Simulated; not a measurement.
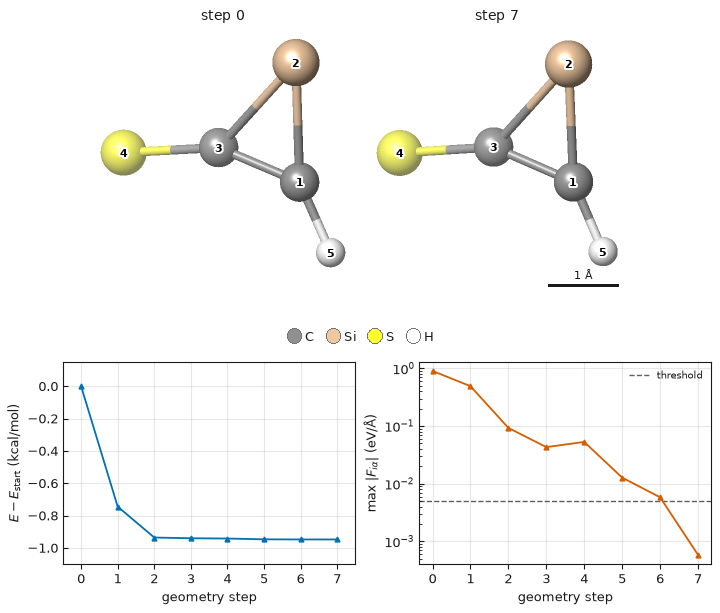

First and last geometry of a relaxation of C2HSSi (multiplicity 2), with the history of the run. A ball-and-stick model, seen at a tilt.



These are results of an electronic-structure code, UKS PBE0-D4/def2-TZVP, not measurements.

Input file:
```yaml
crystal:
  periodic: [false, false, false]
  atoms:
    - {symbol: C, position_ang: [-0.252789, 0.748660, 0.060518]}
    - {symbol: Si, position_ang: [-0.661722, -0.073065, 1.604210]}
    - {symbol: C, position_ang: [0.212329, -0.537230, -0.115972]}
    - {symbol: S, position_ang: [0.924152, -1.750237, -0.923021]}
    - {symbol: H, position_ang: [-0.221970, 1.611872, -0.625735]}
basis:
  gaussian: {orbitals: def2-TZVP}
magnetization: {spin_polarized: true, initial_magnetization: 1}
hamiltonian: {xc: pbe0, dispersion: d4}
relax: {f_tol: 0.005, max_steps: 200}
```

Run as
```bash
dft run in.yaml --threads 2 --pin off --events-out ev --progress --plain --max-ram 4352MiB
```

What do the curves and the structures tell?

Answer. It converged. After 7 geometry steps the energy has fallen by 0.95 kcal/mol. Largest force component: 0.9 eV/Å at the start, 0.00059 eV/Å at the end. The largest moves after the best rigid fit, 0.034 Å, are those of Si2 and S4. Largest moves by element: S 0.034 Å, Si 0.034 Å, H 0.029 Å, C 0.020 Å. Among the contacts that change: Si2–C3 1.985 → 1.931 Å, C1–Si2 1.796 → 1.768 Å, C1–H5 1.103 → 1.084 Å, C1–C3 1.379 → 1.362 Å.

```csv
step,"E − E(0), kcal/mol","largest force component, eV/Å"
0,0.00,0.9048
1,-0.74,0.4923
2,-0.94,0.0930
3,-0.94,0.0432
4,-0.94,0.0532
5,-0.95,0.0128
6,-0.95,0.0058
7,-0.95,0.0006
```

Timing: the PBE0-D4/def2-TZVP run behind this (5 atoms in its input) needed 38 s (wall time) on 2 threads of Arm Neoverse V1. The host was shared, so the time is rough. The program was a development build.
